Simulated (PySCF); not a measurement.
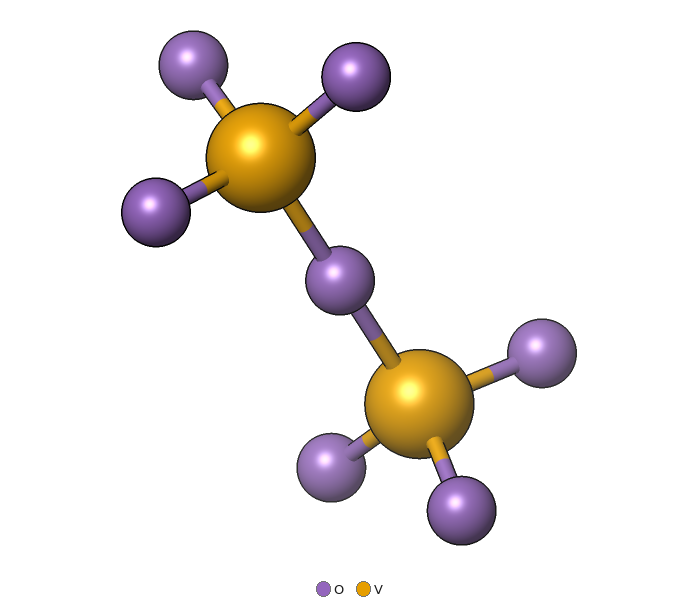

State: charge −4, singlet. Computed geometry: PBE0-D3(BJ)/def2-SVP optimisation. No frequency run is at hand to confirm it as a minimum. Level of theory: ωB97X-D/def2-SVPD in chloroform (IEF-PCM) (PySCF 2.14.0).

What does the calculation give?

The species is V₂O₇⁴⁻ (`[O]=[V]([O-])([O-])[O][V](=[O])([O-])[O-]`).
- HOMO energy (Kohn–Sham orbital): −4.70 eV
- mean static polarisability: 171.9 bohr³

Run time: the TDDFT wB97X-D/def2-SVPD run behind this (9 atoms in its input) took 79 s (wall time) on one thread of Intel Xeon Platinum 8259CL, with a peak memory of 1.1 GiB. The host was shared with other jobs.
